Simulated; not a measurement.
# One crystal, many levels of theory: WSi2N4/WSi2N4 (MoSi2N4 type bilayer), part 2 of 2

Aim: the gap of WSi2N4/WSi2N4 (MoSi2N4 type bilayer) at several levels of theory on one structure, with the time that each takes.

Density functionals, hybrids and G0W0, plane waves, PAW. Known limits of the many-body steps: finite bands, screening cutoff and k mesh; no spin-orbit coupling in G0W0.

So far. Step 3 (PBEsol+SOC on the 9×9×1 mesh): Over mesh and listed points the gap is 1.872 eV, from k = Γ to k = (0.500, 0.000, 0.000). The least direct gap found is 2.222 eV, at k = (0.333, 0.333, 0.000). On the 9×9×1 mesh alone the same run gives 1.995 eV, so that mesh misses an edge of PBEsol+SOC: 1.995 − 1.872 = +0.123 eV.

### 5. G0W0@PBEsol, 9×9×1 mesh, 603 empty bands, screening to 75 eV, PAW set soft_1 files

G0W0 replaces the xc potential by a self-energy built once from the orbitals of the start. Levels are corrected in the window of bands that the input names, at points of the mesh.

This step: G0W0 on PBEsol, plane waves, PAW; PAW set soft_1.

File input.yaml:

```yaml
crystal:
  lattice:
    - [2.8825925047, 0.0, 0.0]
    - [-1.4412962523, 2.4963983378, 0.0]
    - [0.0, 0.0, 56.9]
  atoms:
    - { symbol: W, position: [0.0, 0.0, 0.4133203399] }
    - { symbol: "N", position: [0.3333333333, 0.6666666667, 0.4351404233] }
    - { symbol: "N", position: [0.3333333333, 0.6666666667, 0.3914787522] }
    - { symbol: Si, position: [0.3333333333, 0.6666666667, 0.4656037339] }
    - { symbol: Si, position: [0.3333333333, 0.6666666667, 0.3609861213] }
    - { symbol: "N", position: [0.6666666667, 0.3333333333, 0.4744589381] }
    - { symbol: "N", position: [0.6666666667, 0.3333333333, 0.352058323] }
    - { symbol: W, position: [0.6666666667, 0.3333333333, 0.5866796601] }
    - { symbol: "N", position: [0.3333333333, 0.6666666667, 0.6085212478] }
    - { symbol: "N", position: [0.3333333333, 0.6666666667, 0.5648595767] }
    - { symbol: Si, position: [0.3333333333, 0.6666666667, 0.6390138787] }
    - { symbol: Si, position: [0.3333333333, 0.6666666667, 0.5343962661] }
    - { symbol: "N", position: [0.0, 0.0, 0.647941677] }
    - { symbol: "N", position: [0.0, 0.0, 0.5255410619] }
  periodic: [true, true, false]
kpoints:
  mp_grid: { grid: [9, 9, 1] }
hamiltonian:
  xc: pbesol
  pseudopotentials: { kind: paw, paw: { folder: soft_1 }, xc_functional: pbe }
scf:
  occupations: { method: fixed }
  convergence: { dr2_threshold: 1.0e-10 }
gw:
  n_empty_bands: 603
  ecut_chi: 75.0
  qp_bands: [v4, c4]
  qp_kpoints: band_edges
  screening: { model: contour_deformation }
```

Started as:

```sh
$ dft run input.yaml --threads 3 --pin off --max-ram 92160MiB --backend cuda --events-out ev --progress --plain --runs-dir out --devices 1 --max-vram 13GiB
```

Numbers of over 12 decimals in the logs are rounded to 6 here.

Output:

```text
GPUs: using 1 of 1 available (devices: 1).
[...]
GPU FFT provider: cuFFT
GPU libraries: cuBLAS 13.8.2, cuFFT 12.4.0, cuSOLVER 12.3.4
Crystal: 14 atoms, lattice volume = 409.458 Å³
Basis set: ecut = 420 eV, 7991 PW (Γ)
Bands: 56, of which v1, the nominal top of the filled ones, is band 42 counted from 1 (41 counted from 0)
Symmetry: 12 space group operations
[...]
k-points: 12 of 81
[...]
0    46     -2.2178   -15.1972    -3.7976   -19.9944  0.7750    -1.2023    -1.2183  root
[...]
11    43     -3.0884   -16.7209    -3.3233   -20.9096  0.7833    -2.2137    -2.2230  root
    11    44     -3.0884   -16.7209    -3.3233   -20.9096  0.7833    -2.2137    -2.2230  root
    11    45     -0.5246   -13.4988    -4.8853   -19.3263  0.7714     0.4392     0.4177  root
    11    46     -0.3325   -15.4149    -5.0203   -21.4194  0.7575     0.6804     0.6517  root
[key lines of the parts left out:]
SCF converged after 14 iterations
Free energy (F): -26044.110573 eV
Fermi energy:    -5.117776 eV
```

It took 1.8 min on 1 × NVIDIA H100 80GB HBM3 (shared by 6 runs) with 3 threads of AMD EPYC 7R13 (Zen 3), shared host; peak memory 3.1 GiB.

Numbers from this step:

```
bands summed                                    : 645
plane waves in the screening matrix             : 573
G0W0 gap over the corrected points              : 2.811 eV
k of the valence top                            : 0, 0, 0
k of the conduction bottom                      : 0, 0.4444, 0
starting gap on the mesh                        : 2.000 eV
Z at the valence top                            : 0.7816
Z at the conduction bottom                      : 0.8141
least direct G0W0 gap over the corrected points : 3.246 eV
```

Over 9 of 12 irreducible mesh points the G0W0 gap is 2.811 eV, from k = Γ to k = (0.000, 0.444, 0.000). The PBEsol gap of this run on the mesh is 2.000 eV. The two states that bound the G0W0 gap lie that far apart at the start, so the correction of the gap is 2.811 − 2.000 = +0.811 eV.

### 6. The ladder

Each gap is the least one over the points named; times are wall times on shared hosts, not benchmarks. A G0W0 time includes the run's own self-consistent start. Runs with listed points see these and the mesh alone, so an edge that moves elsewhere is missed. Rows marked * are further runs, not shown as steps, whose inputs differ from the G0W0 step on the same start in the columns given; solver thresholds can differ too.

```csv
level,mesh,"files, cutoff","bands summed, screening",points,gap (eV),valence top,conduction bottom,least direct gap (eV),time
PBEsol,9×9×1,"soft_1 PAW, 420 eV",-,mesh and path,1.876,Γ,"(0.500, 0.000, 0.000)",2.442,11 s
PBEsol+SOC,9×9×1,"soft_1 PAW, 420 eV",-,mesh and listed points,1.872,Γ,"(0.500, 0.000, 0.000)",2.222,12 s
HSE06,9×9×1,"soft_1 PAW, 420 eV",-,mesh and listed points,2.628,Γ,"(0.333, 0.333, 0.000)",3.032,74 s
G0W0@PBEsol*,9×9×1,"soft_1 PAW, 420 eV","286, 41 eV",9 of 12 irreducible mesh points,2.708,Γ,"(0.000, 0.444, 0.000)",3.262,93 s
G0W0@PBEsol,9×9×1,"soft_1 PAW, 420 eV","645, 75 eV",9 of 12 irreducible mesh points,2.811,Γ,"(0.000, 0.444, 0.000)",3.246,1.8 min
```

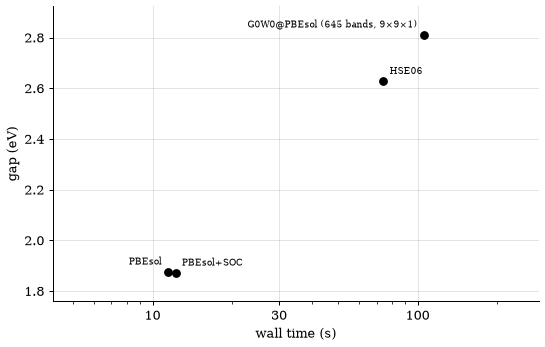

Gap against wall time for the runs shown as steps.

### 7. What came out

| Property | Result |
| --- | --- |
| PBEsol, over mesh and path | 1.876 eV |
| PBEsol+SOC, over mesh and listed points | 1.872 eV |
| HSE06, over mesh and listed points | 2.628 eV |
| G0W0@PBEsol (645 bands, 9×9×1), over 9 of 12 irreducible mesh points | 2.811 eV |
| known limits | finite bands, screening cutoff and k mesh; no spin-orbit coupling in G0W0 |

In words: The rows run from 1.872 eV (PBEsol+SOC) to 2.811 eV (G0W0@PBEsol (645 bands, 9×9×1)). They differ in bands and screening cutoff of G0W0 and the points over which the gap was sought as well as in level, so only pairs that share these are like for like. PBEsol+SOC against PBEsol: 1.872 − 1.876 = −0.004 eV, with the same mesh, set of files (read in its fully relativistic form for the spin-orbit run) and cutoff, and both edges at the same k points. The spin-orbit run sees mesh and listed points alone, so its gap is an upper bound: the coupling can move an edge off these points, and the change over the zone, its sign included where it is small, is not known. G0W0@PBEsol (645 bands, 9×9×1) moves the gap of its own start on the mesh by 2.811 − 2.000 = +0.811 eV, between the same two levels. Over mesh and path, PBEsol puts the conduction bottom at k = (0.500, 0.000, 0.000), where no G0W0 correction was computed. The G0W0 gap over the whole zone is therefore not known from this run; at its settings it can only be equal to or under the 2.811 eV found, and no correction is carried over from another point. For the start itself the gap is 1.876 eV over mesh and path and 2.000 eV on the mesh of the G0W0 run. What spin-orbit coupling does to the G0W0 levels was not computed, so no sum with the G0W0 gap is formed. For G0W0@PBEsol: from 286 bands and 41 eV to 645 bands and 75 eV the gap moves by 2.811 − 2.708 = +0.103 eV; bands and screening cutoff rise together, so their parts are not told apart. Two runs can't test a law of convergence, so the limit is not known. The G0W0 runs are scalar-relativistic. No pair of G0W0 runs that differ in the mesh alone is shown (9×9×1 is a supercell whose nearest images lie 26 Å apart), so the error from the mesh is not known here. G0W0 is shown with one set of atomic data (soft_1 PAW), so the error from the files is not known here.

[Paths, hosts, dates, memory and timing lines, banners, echoed tables and standing remarks are left out of the program output.]

[Logs are printed without paths, hosts, clocks, repeated set-up lines and the standing remarks that a program may print on its own settings, such as how far it seeks lower states.]

[Runs of the session that timed out or met a known fault of the program may be left out.]

[Cells called generated may have been cut or substituted from an entry of the Crystallography Open Database or the Materials Project.]

[Hosts, paths, dates, database ids (printed as entryN), source tags and the programs' standing remarks are cut or masked in the printed files.]
